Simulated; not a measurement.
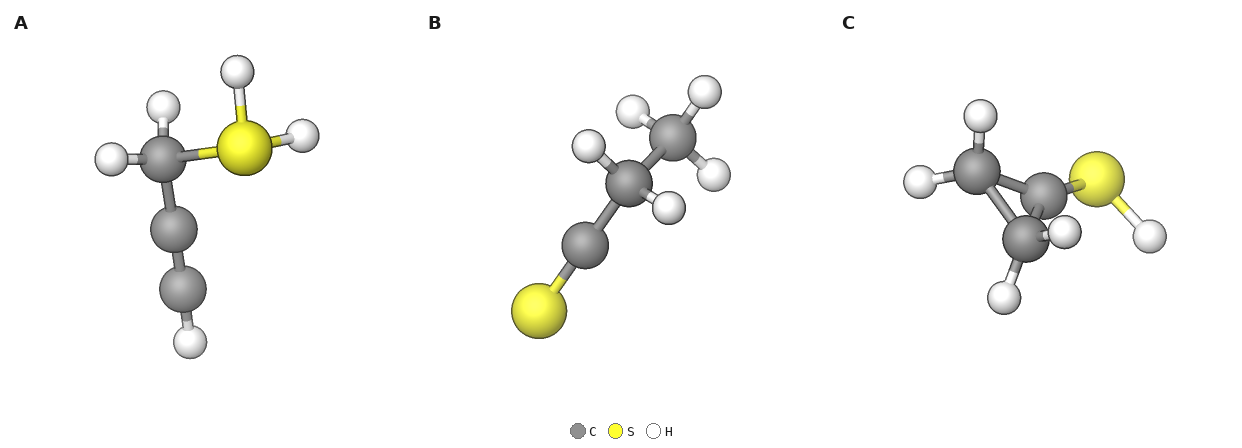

3 stationary structures of one formula. State: charge +1, singlet. Geometries: PBE-D4/def2-SVP. Electronic energies: PBE-D4/def2-SVP, without zero-point energy. No frequency run is at hand to confirm each as a minimum. Each is one conformer, not always the lowest.

### Which structure is the most stable?

B is lowest; C lies 0.785 eV above it, A lies 1.732 eV above it.

Run times: 3 timed runs behind this (inputs of 9 atoms) took 16 to 37 s of wall time each, on 2 threads of Arm Neoverse V1. The hosts were shared, and the program was a development build.
